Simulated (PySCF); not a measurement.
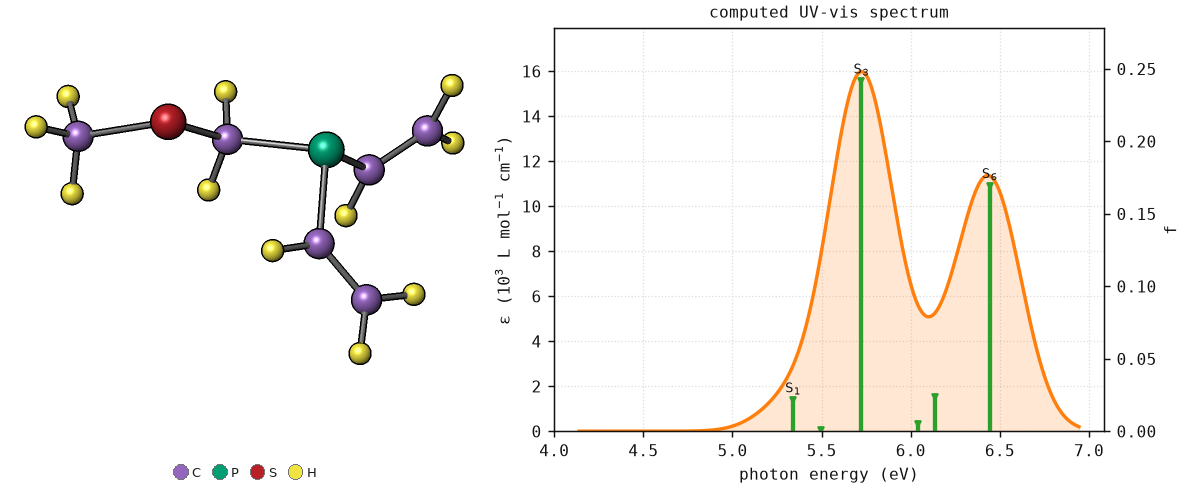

Computed absorption of C₆H₁₁PS, SMILES C=CP(C=C)CSC. Vertical TDDFT excitations, CAM-B3LYP/def2-SVPD (IEF-PCM acetonitrile), PySCF 2.14.0, at a PBE0-D3(BJ)/def2-SVP geometry (no frequency check). Only the first 6 singlet excitations are included; each is broadened by a Gaussian of 1/e half-width 0.25 eV. Sticks give oscillator strengths (right axis).

Which of the computed transitions is the brightest, and what character does the calculation give it?

S3 at 5.72 eV (217 nm), f = 0.242, mainly HOMO−1 → LUMO+1 (83 %).

Where is the lowest singlet, and is it bright?

S1 lies at 5.34 eV (232 nm) with f = 0.022, mainly HOMO−1 → LUMO (84 %); it is weak.

Known limits of this run: one conformer of a flexible molecule; core orbitals are frozen in the response.

The TDDFT CAM-B3LYP/def2-SVPD run behind this (19 atoms in its input) took 72 s on one thread of Arm Neoverse V1, with a peak memory of 1.5 GiB. The host was shared, so the time is rough.
